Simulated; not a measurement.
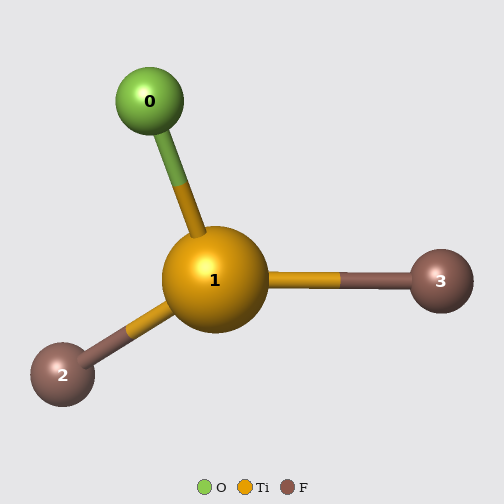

Starting geometry of the run. Atoms are numbered from 0, in the order of the input.

The calculation was set up as follows.

```yaml
crystal:
  periodic: [false, false, false]
  atoms:
    - {symbol: O, position_ang: [1.122520, -0.186071, 1.173942]}
    - {symbol: Ti, position_ang: [0.172475, -0.305518, -0.116414]}
    - {symbol: F, position_ang: [-1.402562, -1.058178, 0.241325]}
    - {symbol: F, position_ang: [0.337748, 1.071338, -1.234030]}
basis:
  gaussian: {orbitals: def2-TZVP}
hamiltonian: {xc: pbe0, dispersion: d4}
relax: {f_tol: 0.005, max_steps: 200}
```

It was started with:

```sh
dft run in.yaml --threads 2 --pin off --events-out ev --progress --plain --max-ram 4352MiB
```

Result (its end):

```
mean field -30591.22025897 eV, -1124.2066090432 hartree, gradient 2.9e-5 eV, S^2 0.000000; 1 other end points of the search recorded, 0 dependent functions left out
the calculation of the forces begins
reference -30591.22029796 eV, -1124.2066104762 hartree; 24, 24 occupied and 114, 114 virtual orbitals, 929 factors
Total energy: -30591.27471301 eV, -1124.2086101924 hartree
Atom 0 at     1.158142    -0.232261     1.150770 Å, force    -0.000644     0.000020    -0.000741 eV/Å
Atom 1 at     0.084831    -0.169145    -0.023107 Å, force     0.000319     0.000140     0.000459 eV/Å
Atom 2 at    -1.400518    -1.133078     0.227255 Å, force    -0.000096    -0.000378     0.000338 eV/Å
Atom 3 at     0.387725     1.056055    -1.290096 Å, force     0.000421     0.000218    -0.000055 eV/Å
Dipole moment:    -0.087579    -0.101461    -0.249590 e Å
```

Time and hardware: the PBE0-D4/def2-TZVP run behind this (4 atoms in its input) took 21 s on 2 threads of Arm Neoverse V1. The host was shared, so the time is rough. The program was a development build.
